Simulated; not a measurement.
# CH4Be (BeMeH) at 6 levels

Wanted: a comparison of 6 runs (B3LYP/STO-3G, BHLYP/STO-3G, CAM-B3LYP/STO-3G, CCSDT(Q)/STO-3G, CCSDTQ/STO-3G, UCCSD(T)/STO-3G) of CH4Be (BeMeH). 

The results are computed with an electronic-structure code.

53 further runs of the same task are left out: 1 that didn't finish, 52 set aside as unsound or not needed.

### 1 The structure to begin with

CH4Be: 6 atoms, total charge 0, spin state singlet. SMILES: `[H][Be][CH3]`. The H5–C2 distance was set to 2.730 Å, away from the relaxed value. At this shape a bond of the SMILES string is far longer than usual.

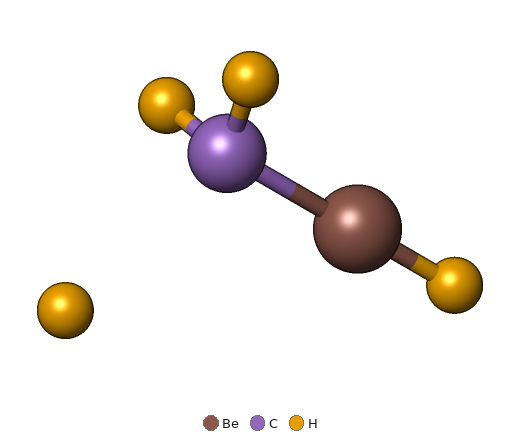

Viewed from a chosen angle; beryllium brown, carbon purple, hydrogen amber.

### 2 A single-point energy at B3LYP/STO-3G (run 1)

The input, run.yaml:

```yaml
basis:
  gaussian:
    orbitals: STO-3G
crystal:
  periodic: [false, false, false]
  atoms:
    - symbol: Be
      position_ang: [0.820167, 1.248488, -1.834635]
    - symbol: C
      position_ang: [0.829947, 1.242768, -0.108935]
    - symbol: H
      position_ang: [0.397847, 2.134008, 0.349835]
    - symbol: H
      position_ang: [1.826387, 1.170198, 0.332155]
    - symbol: H
      position_ang: [-0.550560, -0.828180, 1.012550]
    - symbol: H
      position_ang: [0.817697, 1.245498, -3.115405]
hamiltonian:
  xc: {name: B3LYP}
accuracy: high
```

Command:

```console
$ dft run run.yaml --threads 1 --pin off --max-ram 2610MiB --events-out events.jsonl --progress --plain --runs-dir runs
```

Standard output:

```text
Warning: RAYON_NUM_THREADS=1 ignored (pool sized by the plan → 1); use --threads N
Functional definition: B3LYP
  name "B3LYP"
  parameter a0 = 0.2
  parameter ax = 0.72
  parameter ac = 0.81
  exchange = (1 - a0 - ax)*slater_x + ax*b88_x + a0*exact_x
  correlation = (1 - ac)*vwn_rpa_c + ac*lyp_c
229 factors; integrals over basis functions are off by at most 7.3e-8 eV
mean field evaluation 1: about -1477.6604 eV, gradient 4.5e0 eV
mean field evaluation 2: about -1476.4045 eV, gradient 1.6e1 eV
mean field evaluation 4: about -1477.7558 eV, gradient 1.5e0 eV
mean field evaluation 8: about -1477.7104 eV, gradient 3.5e-1 eV
mean field evaluation 16: about -1477.7110 eV, gradient 3.3e-6 eV
mean field -1477.71095296 eV, -54.3048758927 hartree, gradient 1.8e-8 eV, S^2 0.000000; 0 other end points of the search recorded, 0 dependent functions left out
reference -1477.71098592 eV, -54.3048771040 hartree; 7, 7 occupied and 7, 7 virtual orbitals, 229 factors
Total energy: -1477.71098592 eV, -54.3048771040 hartree
```

It took 0.89 s on 1 thread of Arm Neoverse V1, shared host.

### 3 The energy at BHLYP/STO-3G (run 2)

The input, molecule.yaml:

```yaml
crystal:
  periodic: [false, false, false]
  atoms:
    - {symbol: Be, position_ang: [0.820167, 1.248488, -1.834635]}
    - {symbol: C, position_ang: [0.829947, 1.242768, -0.108935]}
    - {symbol: H, position_ang: [0.397847, 2.134008, 0.349835]}
    - {symbol: H, position_ang: [1.826387, 1.170198, 0.332155]}
    - {symbol: H, position_ang: [-0.550560, -0.828180, 1.012550]}
    - {symbol: H, position_ang: [0.817697, 1.245498, -3.115405]}
basis:
  gaussian:
    orbitals: STO-3G
hamiltonian:
  xc: {name: BHLYP}
accuracy: high
```

Command:

```console
$ dft run molecule.yaml --threads 1 --pin off --max-ram 2610MiB --events-out events.jsonl --progress --plain --runs-dir runs
```

Standard output:

```text
Warning: RAYON_NUM_THREADS=1 ignored (pool sized by the plan → 1); use --threads N
Functional definition: BHLYP
  name "BHLYP"
  parameter a = 0.5
  exchange = (1 - a)*b88_x + a*exact_x
  correlation = lyp_c
229 factors; integrals over basis functions are off by at most 7.3e-8 eV
mean field evaluation 1: about -1474.6367 eV, gradient 1.2e1 eV
mean field evaluation 2: about -1470.3698 eV, gradient 2.8e1 eV
mean field evaluation 4: about -1475.5189 eV, gradient 3.3e0 eV
mean field evaluation 8: about -1475.5468 eV, gradient 1.3e-1 eV
mean field evaluation 16: about -1475.5469 eV, gradient 4.8e-6 eV
mean field -1475.54688910 eV, -54.2253480128 hartree, gradient 3.5e-8 eV, S^2 0.000000; 0 other end points of the search recorded, 0 dependent functions left out
reference -1475.54691166 eV, -54.2253488419 hartree; 7, 7 occupied and 7, 7 virtual orbitals, 229 factors
Total energy: -1475.54691166 eV, -54.2253488419 hartree
```

It took 0.85 s on 1 thread of Arm Neoverse V1, shared host.

Runs 3 to 4 aren't shown in full; the table further down has their settings and results.

### 4 The energy at CCSDTQ/STO-3G (run 5)

The input, in.yaml:

```yaml
basis:
  gaussian:
    orbitals: STO-3G
crystal:
  periodic: [false, false, false]
  atoms:
    - {symbol: Be, position_ang: [0.820167, 1.248488, -1.834635]}
    - {symbol: C, position_ang: [0.829947, 1.242768, -0.108935]}
    - {symbol: H, position_ang: [0.397847, 2.134008, 0.349835]}
    - {symbol: H, position_ang: [1.826387, 1.170198, 0.332155]}
    - {symbol: H, position_ang: [-0.550560, -0.828180, 1.012550]}
    - {symbol: H, position_ang: [0.817697, 1.245498, -3.115405]}
correlation:
  method: ccsdtq
  frozen_orbitals: {Be: 0, C: 1, H: 0}
accuracy: high
scf:
  omitted_lower_state_checks: [cluster_reference, increment]
```

Command:

```console
$ dft run in.yaml --threads 1 --pin off --max-ram 2610MiB --events-out events.jsonl --progress --plain --runs-dir runs
```

Standard output (excerpt; [...] marks lines left out):

```text
Warning: RAYON_NUM_THREADS=1 ignored (pool sized by the plan → 1); use --threads N
Functional definition: HF
  name "HF"
[...]
229 factors; integrals over basis functions are off by at most 7.3e-8 eV
[...]
mean field -1463.64245902 eV, -53.7878682767 hartree, gradient 9.1e-9 eV, S^2 0.000000; 0 other end points of the search recorded, 0 dependent functions left out; unrestricted orbitals would lower it
1 core orbitals not correlated: weight in the atoms' cores, before any rotation towards them, 1.000 or more for the frozen orbitals, at most 0.000 for the correlated occupied ones
reference -1463.64245902 eV, -53.7878682767 hartree; 6, 6 occupied and 7, 7 virtual orbitals, 229 factors
second order -5.09222502 eV of doubles, -0.00000000 eV of singles
cycle   1  -4.21021142 eV  change    -1.5e0 eV  update   1.6e-1
[...]
cycle  31  -7.45452796 eV  change   3.4e-11 eV  update  2.7e-10
WARN: these amplitudes may be one of several solutions (largest doubles amplitude 0.74, level shift 11.00 eV)
Total energy: -1471.09698698 eV, -54.0618171263 hartree
Checks for a lower state left out: cluster_reference, increment
```

It took 5.1 s on 1 thread of Arm Neoverse V1, shared host; peak memory 0.1 GiB.

### 5 A single-point energy at UCCSD(T)/STO-3G (run 6)

run.yaml, as its differences from that of step 2:

```diff
@@ -1,4 +1 @@
-basis:
-  gaussian:
-    orbitals: STO-3G
 crystal:
@@ -18,4 +15,12 @@
       position_ang: [0.817697, 1.245498, -3.115405]
-hamiltonian:
-  xc: {name: B3LYP}
+basis:
+  gaussian:
+    orbitals: STO-3G
+magnetization:
+  spin_polarized: true
+correlation:
+  method: ccsd_t
+  frozen_orbitals: {Be: 0, C: 1, H: 0}
 accuracy: high
+scf:
+  omitted_lower_state_checks: [cluster_reference, increment]
```

Command:

```console
$ dft run run.yaml --threads 1 --pin off --max-ram 2610MiB --events-out events.jsonl --progress --plain --runs-dir runs
```

Standard output (excerpt; [...] marks lines left out):

```text
Warning: RAYON_NUM_THREADS=1 ignored (pool sized by the plan → 1); use --threads N
[... 2 set-up lines as earlier in the session ...]
[...]
229 factors; integrals over basis functions are off by at most 7.3e-8 eV
[...]
mean field -1468.70397162 eV, -53.9738754337 hartree, gradient 1.9e-8 eV, S^2 0.996495; 6 other end points of the search recorded, 0 dependent functions left out
1 core orbitals not correlated: weight in the atoms' cores, before any rotation towards them, 1.000 or more for the frozen orbitals, at most 0.000 for the correlated occupied ones
reference -1468.70397162 eV, -53.9738754337 hartree; 6, 6 occupied and 7, 7 virtual orbitals, 229 factors
second order -1.59808248 eV of doubles, -0.00000000 eV of singles
cycle   1  -2.00930972 eV  change   -4.1e-1 eV  update   5.5e-2
[...]
cycle  34  -2.28388393 eV  change   -1.2e-9 eV  update   1.3e-9
perturbative correction -0.02907367 eV, -0.0010684378 hartree
Total energy: -1471.01692922 eV, -54.0588750577 hartree
Checks for a lower state left out: cluster_reference, increment
```

Run time: 0.28 s. Hardware: 1 thread of Arm Neoverse V1, shared host.

### 6 Overview of the runs

```tsv
run	level	frozen core orbitals	energy (Eh)	wall time
1	B3LYP/STO-3G	–	-54.304877	0.89 s
2	BHLYP/STO-3G	–	-54.225349	0.85 s
3	CAM-B3LYP/STO-3G	–	-54.222161	1 s
4	CCSDT(Q)/STO-3G	1	-54.061991	0.36 s
5	CCSDTQ/STO-3G	1	-54.061817	5.1 s
6	UCCSD(T)/STO-3G	1	-54.058875	0.28 s
```

### 7 Summary of results

| quantity | value |
| --- | --- |
| run 6: total energy | -54.05888 Eh |
| run 6: correlation energy (1 core orbital frozen) | -85.0 mEh |
| run 6: (T) correction | -1.07 mEh |
| run 6: ⟨S²⟩ of the reference determinant | 0.996 |
| run 6: T1 diagnostic | 0.015 |

What this shows: Totals of different functionals can't be ranked against each other. In runs 4, 5 the log says that unrestricted orbitals would lower the reference, so the values rest on an unstable closed-shell determinant (other closed-shell runs at this shape may share the fault). In runs 1, 2, 3, 4, 5, 6 the basis is minimal, so the values are rough. In runs 1, 2, 3 a closed-shell determinant meets a far-stretched bond, which it describes badly. Spin contamination of the reference: run 6 ⟨S²⟩ = 1.00. Where it is this large, the reference is a mixture of spin states, and values that rest on it are in doubt. All runs together took 8.5 s, the longest 5.1 s.
